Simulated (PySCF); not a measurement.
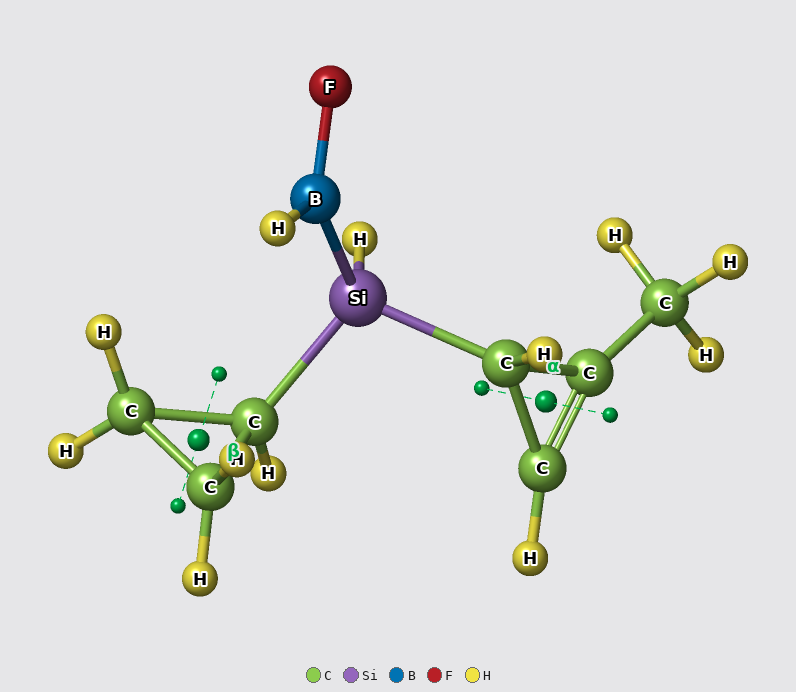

The small points mark where nucleus-independent chemical shifts (NICS) were computed: at the centre of each lettered ring and 1 Å above and below it. The computed structure is the end point of a GFN2-xTB optimisation. No frequency run is at hand to confirm it as a minimum. Method: GIAO PBE0/pcSseg-1 NMR shielding, non-relativistic, gas phase (PySCF 2.14.0).

Give NICS(0), NICS(1) and the out-of-plane component NICS(1)zz for each ring (means of the two sides).

```json
{"ring": "α", "members": "C3", "NICS(0)": "−30.7", "NICS(1)": "−6.5", "NICS(1)zz": "−14.0"}
{"ring": "β", "members": "C3", "NICS(0)": "−44.9", "NICS(1)": "−8.1", "NICS(1)zz": "−23.1"}
```

Values in ppm.

The geometry is semi-empirical. Around B, Si such bond lengths and angles can be off by a tenth of an ångström or more and by several degrees, and values that hang on the shape move with them.

Run time: the PBE0/pcSseg-1 NMR shielding run behind this (22 atoms in its input) took 3.7 min of wall time on one thread of Intel Xeon at 2.5 GHz, with a peak memory of 1.1 GiB. The host was shared with other jobs.
